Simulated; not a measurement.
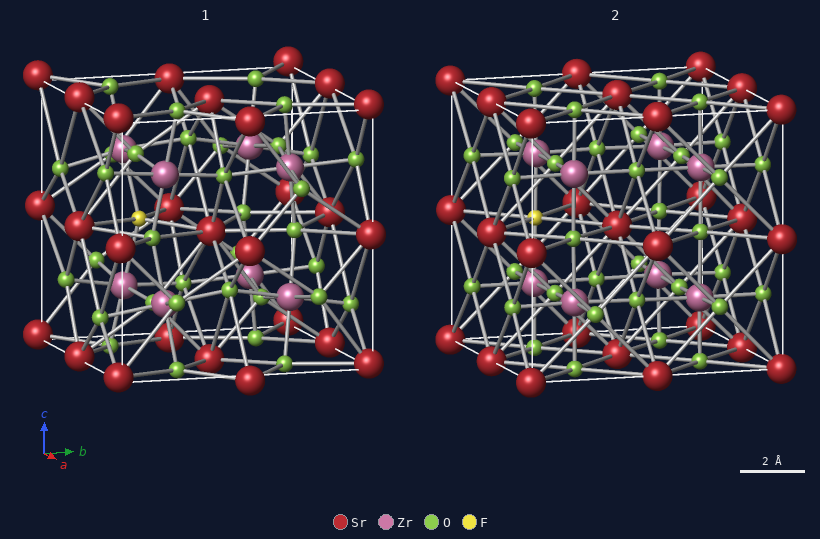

Two geometries of a defect cell of composition Sr8Zr8O23F, drawn at one scale. One is the start of a relaxation, the other its converged end. The picture is a ball-and-stick view of the cell of the calculation, seen slightly off an axis.

Theory: DFT, PBEsol, PAW, plane waves. (plane-wave cutoff 420 eV; k-point mesh 1 × 1 × 1; mesh shifted by (0.25, 0.25, 0.25); collinear spin; atoms relaxed in a fixed cell; force threshold 0.03 eV/Å; at most 80 steps)

Which of the two is the end point?

Answer. Structure 1 is the relaxed one. The atoms of the start lie slightly off their symmetric places, so part of the fall in energy undoes that. The largest move is that of an O atom, 0.53 Å along [−1 −1 0]. Largest moves by element: O 0.53 Å, F 0.51 Å, Sr 0.25 Å, Zr 0.16 Å. The lattice vectors keep their values. Some distances before and after: O–Sr 2.922 → 3.588 Å, O–Sr 2.904 → 3.521 Å, F–Sr 2.961 → 3.577 Å, O–Sr 2.940 → 3.528 Å. Bond angles that change, for instance: Zr–F–Zr 179.4° → 150.6°, Zr–O–Zr 179.4° → 150.7°, Zr–O–Zr 178.9° → 151.9°. Over 10 geometry steps the energy falls by 2.932 eV per cell of the calculation. The largest force component goes from 3.7 to 0.024 eV/Å.

Limits of the set-up: the periodic images lie only 8.3 Å apart, so the values are limited by the cell's size.

The PBEsol relaxation behind this (40 atoms in its input) needed 11 s (wall time) on one NVIDIA GB200 GPU, with 8 threads of Arm Neoverse V2. Command: `dft run in.yaml --threads 8 --pin off --max-ram 118750MiB --runs-dir r --events-out ev --progress --plain --backend cuda --devices 0, --max-vram 170GiB`. The host was shared, and the program was a development build.
